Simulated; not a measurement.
A series of calculations on BNH5OF

## 1. Relaxation

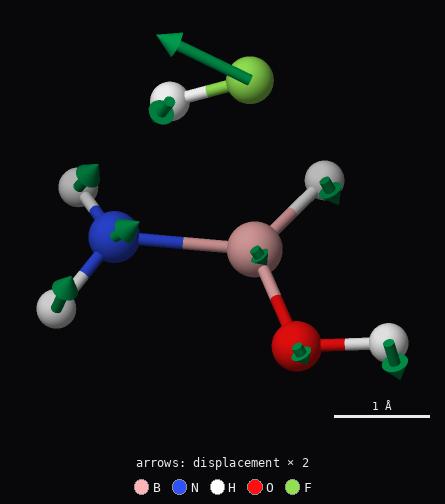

A relaxation of BNH₅OF. The starting structure is drawn; green arrows show the displacements, magnified 2 times. The two geometries are superimposed by the best rigid fit.

The picture is a ball-and-stick view, seen from a free direction.

The run was meant to prepare an end point of a later path (reaction) calculation, from a guessed geometry; whether the relaxed structure still is that end point isn't judged here.

Level of theory: RKS revPBE/def2-SVP.

The input:
```yaml
crystal:
  periodic: [false, false, false]
  atoms:
    - { symbol: B, position_ang: [0.079826, -0.297665, 0.361421] }
    - { symbol: "N", position_ang: [0.00329, -0.225294, 1.851399] }
    - { symbol: H, position_ang: [-0.856663, -0.488079, 2.332652] }
    - { symbol: H, position_ang: [0.847837, -0.388189, 2.405143] }
    - { symbol: O, position_ang: [1.338351, -0.33056, -0.194709] }
    - { symbol: H, position_ang: [1.29105, -0.306837, -1.165755] }
    - { symbol: H, position_ang: [-0.949548, -0.41486, -0.276763] }
    - { symbol: F, position_ang: [-0.217858, 2.212805, 0.223792] }
    - { symbol: H, position_ang: [-0.170285, 1.88518, 1.096619] }
basis:
  gaussian: { orbitals: def2-SVP }
hamiltonian:
  xc: revpbe
relax:
  f_tol: 0.03
  max_steps: 50
output:
  orbitals: {}
```

Run as
```bash
dft run input.yaml --threads 1 --pin off --max-ram 2048MiB --backend cpu --events-out ev --progress --plain --runs-dir out
```

Atoms of which element are displaced furthest, and by how much?

Fluorine: up to 0.56 Å, against 0.28 Å for hydrogen.

What happened in the run?

Over 7 accepted moves (8 points after the start) the energy falls by 5.15 kcal/mol. The largest force component goes from 1.8 to 0.014 eV/Å. The line search rejected the trial step at point 7 of the run, counted from 0. The atom that moves furthest after the best rigid fit is F8 (0.56 Å). Largest moves by element: F 0.56 Å, H 0.28 Å, N 0.20 Å, O 0.13 Å, B 0.12 Å. Among the contacts that change: B1–N2 1.494 → 1.439 Å, F8–H9 0.934 → 0.955 Å.

Limits of the set-up: the start holds two separate molecules, 2.2 Å apart at their closest, whose relative position is a soft coordinate and is computed without a dispersion correction.

## 2. Relaxation

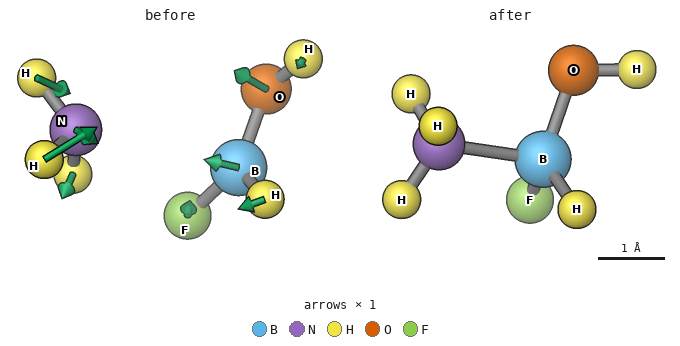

The structure of BNH5OF before (left) and after (right) a relaxation, at one scale. The green arrows give the displacements, at their true length.

The picture is a ball-and-stick view, seen at a tilt.

The run was meant to prepare an end point of a later path (reaction) calculation, from a guessed geometry; whether the relaxed structure still is that end point isn't judged here.

These are results of RKS revPBE/def2-SVP, not measurements. (no spin polarisation; force threshold 0.03 eV/Å; at most 50 steps)

**Summarise the run.**

The largest move after the best rigid fit is that of an H atom, 0.97 Å. By element the largest moves are H 0.97 Å, O 0.87 Å, B 0.59 Å, N 0.50 Å, F 0.36 Å. Among the contacts that change: B–N 2.747 → 1.696 Å, B–F 1.339 → 1.411 Å, B–O 1.364 → 1.435 Å, B–H 1.220 → 1.244 Å. New bonds form, among them: B–N (2.75 → 1.70 Å). Among the angles between lasting bonds that change: H–B–F 119.3° → 112.5°, O–B–H 124.1° → 117.9°, H–N–H 105.9° → 108.9°. The energy falls by 28.9 kJ/mol in 20 accepted moves (23 points after the start). Largest force component: 0.65 eV/Å at the start, 0.021 eV/Å at the end. The line search rejected the trial steps at points 11, 14, 17 of the run, counted from 0. The run took 20 s on 1 thread of AMD EPYC 9R45 96-Core Processor (Zen 5), on a shared host, peak memory 0.16 GiB.

## 3. Path

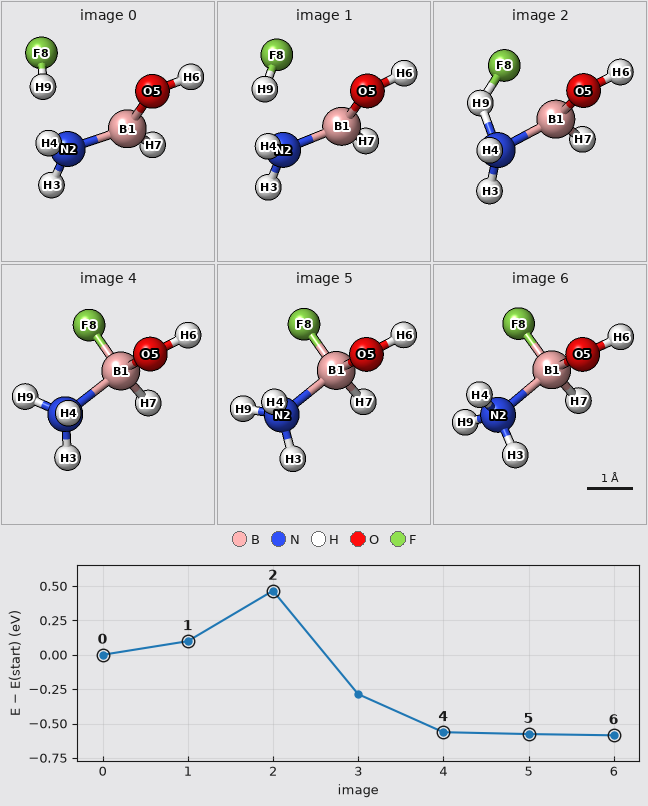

A search for the minimum-energy path of BNH5OF by the nudged elastic band. Images are numbered from 0 (start) to 6 (end). The picture is a ball-and-stick view, seen at a tilt.

These are results of RKS revPBE/def2-SVP, not measurements. Set-up: 5 movable images; climbing image; force threshold 0.05 eV/Å; iteration limit 60; starting path through a guess of the saddle point.

Q: Read off the barrier and say what moves.

A: The energy climbs by 0.47 eV to image 2 and then falls by 1.05 eV, so the end point sits at −0.59 eV. Breaking: F8–H9 (0.95 → 1.15 at the top → 2.58 Å). Forming: B1–F8 (2.92 → 1.87 at the top → 1.41 Å), N2–H9 (1.83 → 1.32 at the top → 1.03 Å). The band converged in 13 iterations. The largest component of the band force went from 14 to 0.049 eV/Å. The climbing image converged on the top of the path. Its vibrational analysis gives one imaginary mode (732i cm⁻¹), as a transition state must have.

The run took 50 s on 1 thread of AMD EPYC 9R45 96-Core Processor (Zen 5), with other jobs on the host, peak memory 0.13 GiB.
